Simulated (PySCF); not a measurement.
C5H8NO (doublet)

```yaml
atoms:
  - { symbol: N, position_ang: [-1.9142, -0.6144, -0.3344] }
  - { symbol: C, position_ang: [-0.6264, -0.4442, 0.3049] }
  - { symbol: C, position_ang: [0.5042, -1.0086, -0.5817] }
  - { symbol: C, position_ang: [1.6665, -0.1511, -0.3209] }
  - { symbol: C, position_ang: [1.3173, 1.0294, 0.3903] }
  - { symbol: O, position_ang: [2.0662, 1.9254, 0.7572] }
  - { symbol: C, position_ang: [-0.1925, 1.0057, 0.6036] }
  - { symbol: H, position_ang: [-2.6649, -0.3422, 0.2893] }
  - { symbol: H, position_ang: [-1.9771, -0.0408, -1.1699] }
  - { symbol: H, position_ang: [-0.6569, -1.0116, 1.2413] }
  - { symbol: H, position_ang: [0.2057, -0.9501, -1.6374] }
  - { symbol: H, position_ang: [0.7063, -2.0652, -0.3906] }
  - { symbol: H, position_ang: [2.6614, -0.3656, -0.6696] }
  - { symbol: H, position_ang: [-0.6494, 1.6973, -0.1105] }
  - { symbol: H, position_ang: [-0.4507, 1.3440, 1.6063] }
```

Geometry: GFN2-xTB.

These are results of UKS B3LYP, pcH-1 on C H N O, non-relativistic, mean-field spin-orbit, GIAO in PySCF 2.14.0, density-fitted response routines, not measurements.

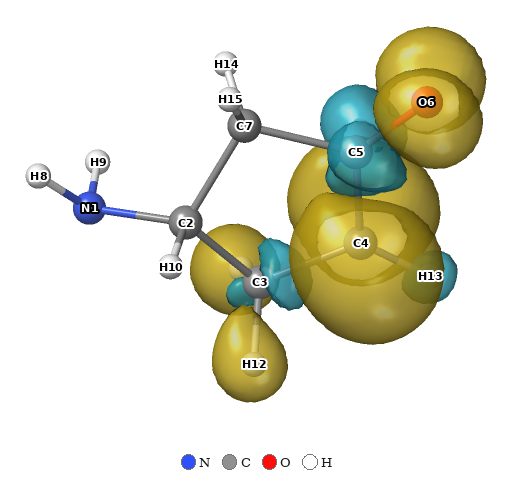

Figure 1. Isosurfaces of the spin density at +0.015 (yellow) and −0.015 e/Å³ (cyan), seen at a tilt.

> Which atoms carry the spin?

The unpaired spin (1 electron) lies mostly on C4 (about 0.5) and O6 (about 0.3), in electrons by Hirshfeld's partition.

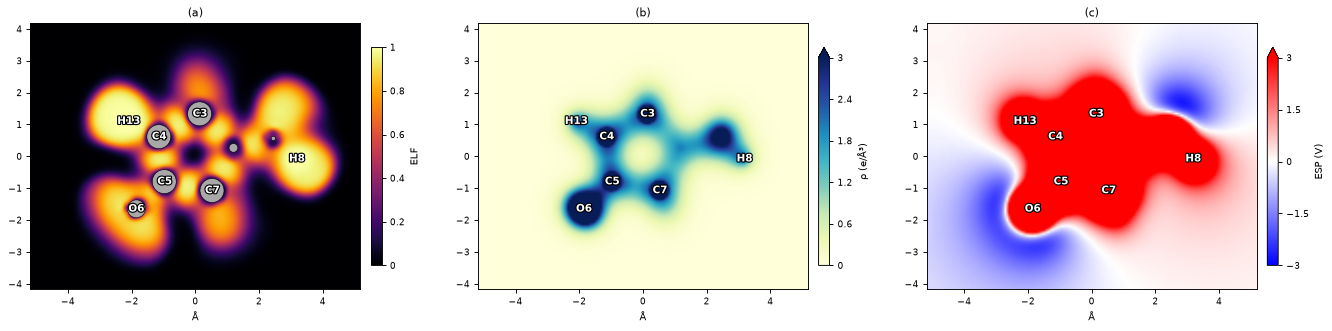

Figure 2. (a) electron localisation function; (b) electron density; (c) molecular electrostatic potential on the plane of atoms C4, C5 and O6. Grey discs cover the atomic cores in the ELF map.

> What does the map show?

The section cuts through C, O and H sites. C–O (1.22 Å): the density is about 3.2 e/Å³ at the midpoint; the ELF peaks at about 0.85 between the atoms (a multiple bond). C–C (1.42 Å): ρ is about 2 e/Å³ halfway; the ELF peaks at about 0.95 between the atoms, as expected for localised, covalent bonding. C–C (1.47 Å): the density is about 1.8 e/Å³ at the midpoint; the ELF peaks at about 0.95 between the atoms; localised, covalent bonding. C–C (1.52 Å): ρ at the midpoint is about 1.7 e/Å³; the ELF peaks at about 0.95 between the atoms (a shared electron pair). C–H (1.08 Å): the density is about 2.1 e/Å³ at the midpoint; the ELF climbs to about 1 towards the hydrogen, as it does in any bond to H; a covalent bond by its length. The ELF also peaks beside O6 and N1, away from the bonds: non-bonding electrons, paired or unpaired. In this plane, outside the dense part of the molecule, the potential is most negative (−2.7 V) near N1, which lies off the plane.

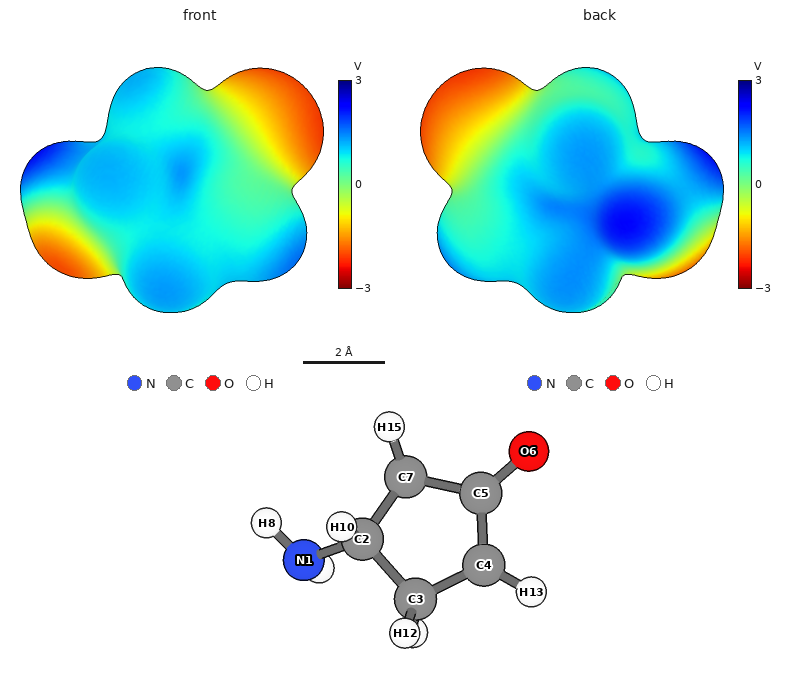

Figure 3. The molecular electrostatic potential painted on the density surface at 0.004 e/bohr³, seen from the front and from behind; the colour scale runs from red (negative) to blue (positive). The bare structure is drawn below in the same view.

> Which sites attract a positive test charge, and which a negative one?

A positive charge is drawn to the negative regions and a negative charge to the positive ones. The most negative region (about −2.1 V, or −48 kcal/mol for a unit charge) lies over O6, the most positive (about +2.2 V, or +51 kcal/mol for a unit charge) over H8 and H9. O6 is a likely acceptor of a hydrogen bond.

The PySCF run behind this (15 atoms in its input) took 63 s of wall time on one thread of Arm Neoverse V1, with a peak memory of 0.97 GiB. The host was shared with other jobs, which can slow a run.
